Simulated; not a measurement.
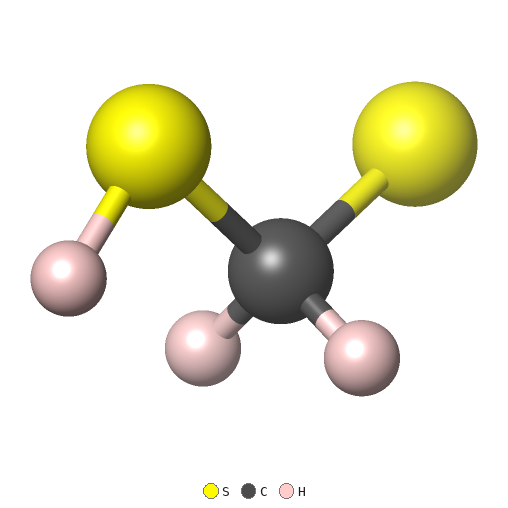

State: neutral, doublet. The geometry was computed by an optimisation with PBE0-D4/def2-TZVP. No frequency run is at hand to confirm it as a minimum. Level of theory: UHF-CCSD(T), frozen core/def2-TZVPP.

What is the T1 diagnostic?

0.013.

What is the ⟨S²⟩ of the determinant?

0.765.

Cost: the CCSD(T)/def2-TZVPP run behind this (6 atoms in its input) took 75 s of wall time on 2 threads of Arm Neoverse V1. The host was shared, and the program was a development build.
